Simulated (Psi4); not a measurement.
# NO2 (SMILES [O]N=O): UMP2/cc-pVTZ

Aim: the vertical doublet–quartet gap of NO2 at UMP2/cc-pVTZ, from 2 runs. 

The results are computed with Psi4 1.11.

2 further runs of the same task are left out: 1 that didn't finish, 1 set aside as unsound or not needed.

### 1 The molecule

NO2: 3 atoms, total charge 0, spin state doublet. SMILES: `[O]N=O`. The shape is that of a PBE0-D4/def2-TZVP optimisation.

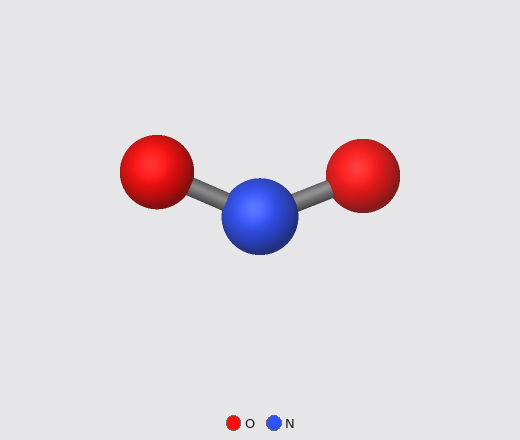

The structure, seen from a chosen angle (oxygen red, nitrogen blue).

### 2 The energy at UMP2/cc-pVTZ

job.json

```json
{
 "schema_name": "qcschema_input",
 "schema_version": 1,
 "molecule": {
  "schema_name": "qcschema_molecule",
  "schema_version": 2,
  "symbols": ["O", "N", "O"],
  "geometry": [0.39638895, -2.04504271, 0.00117163, -0.50166559, -0.0172154, -0.27569214, 0.10523885, 2.06225812, 0.27452051],
  "molecular_charge": 0,
  "molecular_multiplicity": 2,
  "fix_symmetry": "c1",
  "fix_com": true,
  "fix_orientation": true
 },
 "driver": "energy",
 "model": {
  "method": "mp2",
  "basis": "cc-pVTZ"
 },
 "keywords": {
  "reference": "uhf",
  "puream": true,
  "e_convergence": 1e-09,
  "d_convergence": 1e-08,
  "scf_type": "pk",
  "num_frozen_docc": 3,
  "mp2_type": "conv",
  "maxiter": 100
 }
}
```

The run is started by

```sh
psi4 --qcschema job.json -n 1 --memory 2200MB
```

stdout:

```text
Psi4 1.11 release

   => Loading Basis Set <=

    Name: CC-PVTZ
    Role: ORBITAL
    Keyword: BASIS

         ---------------------------------------------------------
                                   SCF
                              UHF Reference
                        1 Threads,   2098 MiB Core
         ---------------------------------------------------------

  ==> Geometry <==

    Molecular point group: c1
    Full point group: C1

    Geometry (in Bohr), charge = 0, multiplicity = 2:

       Center              X                  Y                   Z               Mass
    ------------   -----------------  -----------------  -----------------  -----------------
         O            0.396388950000    -2.045042710000     0.001171630000    15.994914619570
         N           -0.501665590000    -0.017215400000    -0.275692140000    14.003074004430
         O            0.105238850000     2.062258120000     0.274520510000    15.994914619570

  Running in c1 symmetry.

  Rotational constants: A =      8.34342  B =      0.44202  C =      0.41978 [cm^-1]
  Rotational constants: A = 250129.38573  B =  13251.45146  C =  12584.73262 [MHz]
  Nuclear repulsion =   65.620562330016966

  Charge       = 0
  Multiplicity = 2
  Electrons    = 23
  Nalpha       = 12
  Nbeta        = 11

  ==> Algorithm <==

  SCF Algorithm Type is PK.
  DIIS enabled.
  MOM disabled.
  Fractional occupation disabled.
  Guess Type is SAD.
  Energy threshold   = 1.00e-09
  Density threshold  = 1.00e-08
  Integral threshold = 1.00e-12

  ==> Primary Basis <==

  Basis Set: CC-PVTZ
    Blend: CC-PVTZ
    Number of shells: 30
    Number of basis functions: 90
    Number of Cartesian functions: 105
    Spherical Harmonics?: true
    Max angular momentum: 3

  ==> Integral Setup <==

  Using in-core PK algorithm.
   Calculation information:
      Number of atoms:                   3
      Number of AO shells:              30
      Number of primitives:             78
      Number of atomic orbitals:       105
      Number of basis functions:        90

      Integral cutoff                 1.00e-12
      Number of threads:                 1

  Performing in-core PK
  Using 16773120 doubles for integral storage.
  We computed 108255 shell quartets total.
  Whereas there are 108345 unique shell quartets.

  ==> DiskJK: Disk-Based J/K Matrices <==

    J tasked:                  Yes
    K tasked:                  Yes
    wK tasked:                  No
    Memory [MiB]:             1573
    Schwarz Cutoff:          1E-12

  Minimum eigenvalue in the overlap matrix is 2.3291767366E-03.
  Reciprocal condition number of the overlap matrix is 5.2138241688E-04.
    Using symmetric orthogonalization.

  ==> Pre-Iterations <==

  SCF Guess: Superposition of Atomic Densities via on-the-fly atomic UHF (no occupation information).

   -------------------------
    Irrep   Nso     Nmo
   -------------------------
     A         90      90
   -------------------------
    Total      90      90
   -------------------------

  ==> Iterations <==

                        Total Energy        Delta E     RMS |[F,P]|

   @UHF iter SAD:  -203.54951204772127   -2.03550e+02   0.00000e+00
   @UHF iter   1:  -204.01046997943683   -4.60958e-01   5.85975e-03 ADIIS/DIIS
   @UHF iter   2:  -204.05537777906727   -4.49078e-02   4.66154e-03 ADIIS/DIIS
   @UHF iter   3:  -204.11098898741986   -5.56112e-02   5.51102e-04 ADIIS/DIIS
   @UHF iter   4:  -204.11252387645959   -1.53489e-03   1.63173e-04 ADIIS/DIIS
   @UHF iter   5:  -204.11271224302345   -1.88367e-04   5.60266e-05 DIIS
   @UHF iter   6:  -204.11273932600795   -2.70830e-05   1.77441e-05 DIIS
   @UHF iter   7:  -204.11274292202080   -3.59601e-06   8.42257e-06 DIIS
   @UHF iter   8:  -204.11274407154238   -1.14952e-06   4.37337e-06 DIIS
   @UHF iter   9:  -204.11274451585828   -4.44316e-07   2.23961e-06 DIIS
   @UHF iter  10:  -204.11274466409230   -1.48234e-07   1.00671e-06 DIIS
   @UHF iter  11:  -204.11274468913484   -2.50425e-08   5.99734e-07 DIIS
   @UHF iter  12:  -204.11274469318485   -4.05001e-09   2.45887e-07 DIIS
   @UHF iter  13:  -204.11274469423876   -1.05391e-09   8.78583e-08 DIIS
   @UHF iter  14:  -204.11274469437993   -1.41171e-10   5.19425e-08 DIIS
   @UHF iter  15:  -204.11274469441929   -3.93641e-11   2.09025e-08 DIIS
   @UHF iter  16:  -204.11274469442682   -7.53175e-12   6.49887e-09 DIIS
  Energy and wave function converged.

  ==> Post-Iterations <==

   @Spin Contamination Metric:   1.915702155E-02
   @S^2 Expected:                7.500000000E-01
   @S^2 Observed:                7.691570216E-01
   @S   Expected:                5.000000000E-01
   @S   Observed:                5.000000000E-01

    Orbital Energies [Eh]
    ---------------------

    Alpha Occupied:

       1A    -20.683120     2A    -20.683070     3A    -15.874976
       4A     -1.687416     5A     -1.505309     6A     -0.967369
       7A     -0.839460     8A     -0.805923     9A     -0.770681
      10A     -0.596586    11A     -0.528700    12A     -0.497007

    Alpha Virtual:

      13A      0.085394    14A      0.377602    15A      0.429221
      16A      0.540748    17A      0.565694    18A      0.592989
      19A      0.670245    20A      0.734883    21A      0.779439
      22A      0.795025    23A      0.819505    24A      0.845937
      25A      0.848716    26A      1.120579    27A      1.121781
      28A      1.315343    29A      1.507923    30A      1.528032
      31A      1.581504    32A      1.709468    33A      1.741425
      34A      1.826859    35A      1.872998    36A      2.006943
      37A      2.250300    38A      2.333461    39A      2.446134
      40A      2.469300    41A      2.488694    42A      2.655606
      43A      3.194279    44A      3.232204    45A      3.577736
      46A      3.983298    47A      4.020069    48A      4.021094
      49A      4.042285    50A      4.053120    51A      4.111696
      52A      4.277679    53A      4.323493    54A      4.334537
      55A      4.545967    56A      4.675081    57A      4.689122
      58A      4.737528    59A      4.808082    60A      4.872366
      61A      5.007338    62A      5.054053    63A      5.485988
      64A      5.488343    65A      5.506311    66A      5.514400
      67A      5.522223    68A      5.831880    69A      5.917250
      70A      5.966642    71A      5.976176    72A      6.404185
      73A      6.661425    74A      6.662706    75A      6.704087
      76A      6.715229    77A      6.808816    78A      6.909264
      79A      6.983511    80A      7.015428    81A      7.056530
      82A      7.318687    83A      7.366216    84A      7.369516
      85A      7.479917    86A      7.733361    87A      8.036479
      88A      8.229918    89A     12.823275    90A     14.429026

    Beta Occupied:

       1A    -20.668823     2A    -20.668750     3A    -15.851725
       4A     -1.644808     5A     -1.464229     6A     -0.881501
       7A     -0.757712     8A     -0.752874     9A     -0.719496
      10A     -0.525662    11A     -0.496459

    Beta Virtual:

      12A      0.045495    13A      0.116647    14A      0.391634
      15A      0.444659    16A      0.573781    17A      0.590527
      18A      0.625758    19A      0.672827    20A      0.741625
      21A      0.781714    22A      0.825601    23A      0.830800
      24A      0.854392    25A      0.919053    26A      1.142443
      27A      1.146892    28A      1.319047    29A      1.518780
      30A      1.540414    31A      1.597926    32A      1.716579
      33A      1.782778    34A      1.856610    35A      1.884315
      36A      2.028371    37A      2.253522    38A      2.352270
      39A      2.470312    40A      2.482175    41A      2.518085
      42A      2.686099    43A      3.208919    44A      3.297028
      45A      3.582453    46A      3.991325    47A      4.037809
      48A      4.044703    49A      4.068464    50A      4.081247
      51A      4.149202    52A      4.304778    53A      4.339886
      54A      4.349802    55A      4.579713    56A      4.690346
      57A      4.720401    58A      4.774695    59A      4.834542
      60A      4.885253    61A      5.021427    62A      5.090435
      63A      5.497543    64A      5.498263    65A      5.516983
      66A      5.530925    67A      5.538208    68A      5.851427
      69A      5.923253    70A      5.975394    71A      5.993102
      72A      6.435389    73A      6.680430    74A      6.686928
      75A      6.736462    76A      6.743849    77A      6.824197
      78A      6.929831    79A      7.001282    80A      7.044845
      81A      7.062383    82A      7.325815    83A      7.382017
      84A      7.383432    85A      7.489005    86A      7.752188
      87A      8.055414    88A      8.247408    89A     12.836625
      90A     14.444517

    Final Occupation by Irrep:
              A
    DOCC [    11 ]
    SOCC [     1 ]
    NA   [    12 ]
    NB   [    11 ]

  @UHF Final Energy:  -204.11274469442682

   => Energetics <=

    Nuclear Repulsion Energy =             65.6205623300169663
    One-Electron Energy =                -409.5949575283872264
    Two-Electron Energy =                 139.8616505039434230
    Total Energy =                       -204.1127446944268229

  UHF NO Occupations:
  HONO-2 :   10  A 1.9969964
  HONO-1 :   11  A 1.9946319
  HONO-0 :   12  A 1.0000000
  LUNO+0 :   13  A 0.0053681
  LUNO+1 :   14  A 0.0030036
  LUNO+2 :   15  A 0.0006149
  LUNO+3 :   16  A 0.0003291

Computation Completed

Properties will be evaluated at   0.000000,   0.000000,   0.000000 [a0]

Properties computed using the SCF density matrix

 Multipole Moments:

 ------------------------------------------------------------------------------------
     Multipole            Electronic (a.u.)      Nuclear  (a.u.)        Total (a.u.)
 ------------------------------------------------------------------------------------

 L = 1.  Multiply by 2.5417464519 to convert [e a0] to [Debye]
 Dipole X            :         -0.7348328            0.5013633           -0.2334696
 Dipole Y            :         -0.0252386            0.0172155           -0.0080231
 Dipole Z            :         -0.4040006            0.2756921           -0.1283084
 Magnitude           :                                                    0.2665248

 ------------------------------------------------------------------------------------

	total time  =          3 seconds =       0.05 minutes
 MINTS: Wrapper to libmints.

   Calculation information:
      Number of threads:                 1
      Number of atoms:                   3
      Number of AO shells:              30
      Number of SO shells:              30
      Number of primitives:             78
      Number of atomic orbitals:       105
      Number of basis functions:        90

      Number of irreps:                  1
      Integral cutoff                 1.00e-12
      Number of functions per irrep: [  90 ]

 OEINTS: Overlap, kinetic, potential, dipole, and quadrupole integrals
         stored in file 35.

      Computing two-electron integrals...done
      Computed 8065590 non-zero two-electron integrals.
        Stored in file 33.

  Module OCC Options:
  ----------------------------------------------------------------------------
  ACTIVE                        => (empty)
  BASIS_RELATIVISTIC            => (empty)
  BENCH                         => (empty)
  CACHELEVEL                    => (empty)
  CCL_ENERGY                    => (empty)
  CC_MAXITER                    => (empty)
  CC_TYPE                       => (empty)
  CEPA_OS_SCALE                 => (empty)
  CEPA_SOS_SCALE                => (empty)
  CEPA_SS_SCALE                 => (empty)
  CEPA_TYPE                     => (empty)
  CI_TYPE                       => (empty)
  CUBEPROP_BASIS_FUNCTIONS      => (empty)
  CUBEPROP_FILEPATH             => (empty)
  CUBEPROP_ISOCONTOUR_THRESHOLD => (empty)
  CUBEPROP_ORBITALS             => (empty)
  CUBEPROP_TASKS                => (empty)
  CUBIC_BASIS_TOLERANCE         => (empty)
  CUBIC_BLOCK_MAX_POINTS        => (empty)
  CUBIC_GRID_OVERAGE            => (empty)
  CUBIC_GRID_SPACING            => (empty)
  CUTOFF                        => (empty)
  DDX                           => (empty)
  DEBUG                         => (empty)
  DERTYPE                       => (empty)
  DF_BASIS_CC                   => (empty)
  DIE_IF_NOT_CONVERGED          => (empty)
  DIIS_MAX_VECS                 => (empty)
  DIIS_MIN_VECS                 => (empty)
  DKH_ORDER                     => (empty)
  DOCC                          => (empty)
  DO_DIIS                       => (empty)
  DO_LEVEL_SHIFT                => (empty)
  DO_SCS                        => (empty)
  DO_SOS                        => (empty)
  E3_SCALE                      => (empty)
  EA_POLES                      => (empty)
  EKT_EA                        => (empty)
  EKT_IP                        => (empty)
  EP_EA_POLES                   => (empty)
  EP_IP_POLES                   => (empty)
  EP_MAXITER                    => (empty)
  EXTERNAL_POTENTIAL_SYMMETRY   => (empty)
  E_CONVERGENCE                 => 1e-09           !
  FREEZE_CORE                   => (empty)
  FREEZE_CORE_POLICY            => (empty)
  FROZEN_DOCC                   => (empty)
  FROZEN_UOCC                   => (empty)
  INTEGRAL_PACKAGE              => (empty)
  IP_POLES                      => (empty)
  LEVEL_SHIFT                   => (empty)
  LITERAL_CFOUR                 => (empty)
  LS_THC_BASIS_TOLERANCE        => (empty)
  LS_THC_DF                     => (empty)
  LS_THC_PRUNING_SCHEME         => (empty)
  LS_THC_RADIAL_POINTS          => (empty)
  LS_THC_SPHERICAL_POINTS       => (empty)
  LS_THC_S_EPSILON              => (empty)
  LS_THC_WEIGHTS_TOLERANCE      => (empty)
  MAT_NUM_COLUMN_PRINT          => (empty)
  MAX_MOGRAD_CONVERGENCE        => (empty)
  MAX_RADIAL_MOMENT             => (empty)
  MBIS_D_CONVERGENCE            => (empty)
  MBIS_MAXITER                  => (empty)
  MBIS_PRUNING_SCHEME           => (empty)
  MBIS_RADIAL_POINTS            => (empty)
  MBIS_SPHERICAL_POINTS         => (empty)
  MOGRAD_DAMPING                => (empty)
  MOLDEN_WITH_VIRTUAL           => (empty)
  MO_MAXITER                    => (empty)
  MO_READ                       => (empty)
  MO_STEP_MAX                   => (empty)
  MO_WRITE                      => (empty)
  MP2_OS_SCALE                  => (empty)
  MP2_SOS_SCALE                 => (empty)
  MP2_SOS_SCALE2                => (empty)
  MP2_SS_SCALE                  => (empty)
  MP2_TYPE                      => CONV            !
  MP_TYPE                       => (empty)
  NAT_ORBS                      => (empty)
  NUM_FROZEN_DOCC               => 3               !
  NUM_FROZEN_UOCC               => (empty)
  NUM_GPUS                      => (empty)
  OCC_ORBS_PRINT                => (empty)
  OEPROP                        => (empty)
  OPT_METHOD                    => (empty)
  ORBITAL_OPTIMIZER_PACKAGE     => (empty)
  ORB_OPT                       => FALSE           !
  ORB_RESP_SOLVER               => (empty)
  ORTH_TYPE                     => (empty)
  OS_SCALE                      => (empty)
  PARENT_SYMMETRY               => (empty)
  PCG_BETA_TYPE                 => (empty)
  PCG_CONVERGENCE               => (empty)
  PCG_MAXITER                   => (empty)
  PCM                           => (empty)
  PE                            => (empty)
  PRINT                         => (empty)
  PRINT_NOONS                   => (empty)
  PROPERTIES                    => (empty)
  PROPERTIES_ORIGIN             => (empty)
  PUREAM                        => TRUE            !
  QC_MODULE                     => (empty)
  RAS1                          => (empty)
  RAS2                          => (empty)
  RAS3                          => (empty)
  RAS4                          => (empty)
  RELATIVISTIC                  => (empty)
  RELAXED                       => (empty)
  REMP_A                        => (empty)
  RESTRICTED_DOCC               => (empty)
  RESTRICTED_UOCC               => (empty)
  RMS_MOGRAD_CONVERGENCE        => (empty)
  R_CONVERGENCE                 => (empty)
  SCF_TYPE                      => PK              !
  SCREENING                     => (empty)
  SCS_TYPE                      => (empty)
  SOCC                          => (empty)
  SOS_TYPE                      => (empty)
  SPIN_SCALE_TYPE               => NONE            !
  SS_SCALE                      => (empty)
  SYMMETRIZE                    => (empty)
  TPDM_ABCD_TYPE                => (empty)
  WFN                           => (empty)
  WFN_TYPE                      => OMP2            !
  WRITER_FILE_LABEL             => (empty)
  ZORA_BASIS_TOLERANCE          => (empty)
  ZORA_NR_DEBUG                 => (empty)
  ZORA_PRUNING_SCHEME           => (empty)
  ZORA_RADIAL_POINTS            => (empty)
  ZORA_SPHERICAL_POINTS         => (empty)

 ==============================================================================
 ==============================================================================
 ==============================================================================

                             MP2

 ==============================================================================
 ==============================================================================
 ==============================================================================

	MO spaces per irreps...

	IRREP   FC   AOCC  BOCC  AVIR    BVIR  FV
	==========================================
	   A     3     9     8    78     79     0
	==========================================

	Computing MP2 energy using SCF MOs (Canonical MP2)...
	==============================================================================
	Nuclear Repulsion Energy (a.u.)    :    65.62056233001697
	SCF Energy (a.u.)                  :  -204.11274469442682
	REF Energy (a.u.)                  :  -204.11274469442682
	Alpha-Alpha Contribution (a.u.)    :    -0.09030377761163
	Alpha-Beta Contribution (a.u.)     :    -0.48288674256989
	Beta-Beta Contribution (a.u.)      :    -0.09260537551428
	Scaled_SS Correlation Energy (a.u.):    -0.06096971770864
	Scaled_OS Correlation Energy (a.u.):    -0.57946409108387
	SCS-MP2 Total Energy (a.u.)        :  -204.75317850321935
	SOS-MP2 Total Energy (a.u.)        :  -204.69220878551070
	SCSN-MP2 Total Energy (a.u.)       :  -204.43466480392843
	SCS-MP2-VDW Total Energy (a.u.)    :  -204.82229430147922
	SOS-PI-MP2 Total Energy (a.u.)     :  -204.78878613402466
	MP2 Correlation Energy (a.u.)      :    -0.66579589569581
	MP2 Total Energy (a.u.)            :  -204.77854059012262
	==============================================================================

	total time  =          2 seconds =       0.03 minutes

    Psi4 run time: 0:00:07.41
```

The result, in JSON:

```text
{
 "driver": "energy",
 "model": {
  "method": "mp2",
  "basis": "cc-pVTZ"
 },
 "success": true,
 "return_result": -204.77854059012262,
 "properties": {
  "calcinfo_nbasis": 90,
  "calcinfo_nmo": 90,
  "calcinfo_nalpha": 12,
  "calcinfo_nbeta": 11,
  "calcinfo_natom": 3,
  "nuclear_repulsion_energy": 65.62056233001697,
  "return_energy": -204.77854059012262,
  "scf_one_electron_energy": -409.5949575283872,
  "scf_two_electron_energy": 139.86165050394342,
  "scf_dipole_moment": [-0.23346956267156738, -0.008023101858538204, -0.1283084270441931],
  "scf_total_energy": -204.11274469442682,
  "scf_iterations": 16,
  "mp2_same_spin_correlation_energy": -0.18290915312591435,
  "mp2_opposite_spin_correlation_energy": -0.4828867425698932,
  "mp2_singles_energy": 0.0,
  "mp2_doubles_energy": -0.6657958956958075,
  "mp2_correlation_energy": -0.6657958956957941,
  "mp2_total_energy": -204.77854059012262
 }
}
```

Wall time 9 s (1 thread of Intel Xeon Platinum 8259CL at 2.50GHz (Skylake/Cascade Lake), shared host); peak memory 0.48 GiB.

(Continued in part 2 of 2.)
